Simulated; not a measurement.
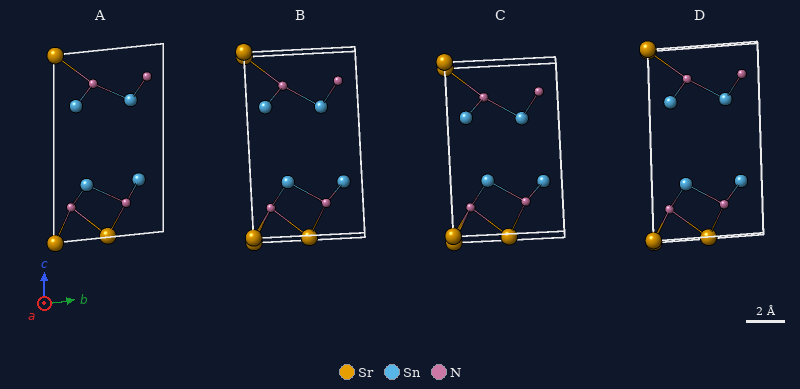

4 geometries from one relaxation of a crystal of SrSn$_{2}$N$_{2}$ (built on the CaGa2As2-166 type type), in shuffled order. Style: ball-and-stick. Shown: the cell of the calculation, reduced to other axes, along the a axis. Lengths and directions refer to the drawn axes.

Case: shaken.

These are results of DFT, PBEsol, plane waves, PAW, not measurements. Settings: plane-wave cutoff 420 eV; k-point mesh 4 × 6 × 6; occupations fermi dirac; smearing width 0.05 eV; no spin polarisation; cell and atoms relaxed; force threshold 0.01 eV/Å; at most 120 steps.

**Put them in the order of the run, from the start to the converged end.**

A, D, B, C. They are steps 0, 2, 4, 12, at +96.6 meV per atom, +25.8 meV per atom, +15.4 meV per atom relative to the last. The atom that moves furthest relative to the cell is a Sn atom (0.59 Å roughly along [−3 1 1]). By element the largest moves are Sn 0.59 Å, N 0.40 Å, Sr 0.26 Å. The volume changes by −7.3 %, with a 3.384 → 3.430 Å (+1.4 %), b 5.879 → 5.938 Å (+1.0 %), c 10.149 → 9.658 Å (−4.8 %), α 84.1° → 90.0°, β 81.3° → 69.2°, γ 89.6° → 90.0°. Among the contacts that change: N–Sr 2.878 → 2.588 Å, Sn–Sr 3.224 → 3.498 Å, Sr–Sr 3.182 → 3.428 Å, N–Sr 2.809 → 2.588 Å. Among the angles between lasting bonds that change: N–Sr–N 164.3° → 180.0°, N–Sr–N 109.3° → 97.0°, N–Sr–N 108.0° → 97.0°. The space group (tolerance 0.01 Å) goes from P1 (No. 1) to P-3m1 (No. 164). After 10 accepted moves (12 points after the start) the energy has fallen by 96.6 meV per atom. The largest force component goes from 1.4 to 0.0016 eV/Å. The pressure goes from 3.99 to −0.01 GPa. At 2 points the geometry stayed and the basis and grid were re-selected for the new cell (energy shift of 1.7 meV per atom at most each time).

Timing: the PBEsol relaxation behind this (10 atoms in its input) took 8.7 min on 2 threads of Arm Neoverse V1, with a peak memory of 0.87 GiB. The command was `dft run input.yaml --threads 2 --pin off --max-ram 2211MiB --backend cpu --events-out ev --progress --plain --runs-dir out`. The host was shared, so the time is rough. The program was a development build.
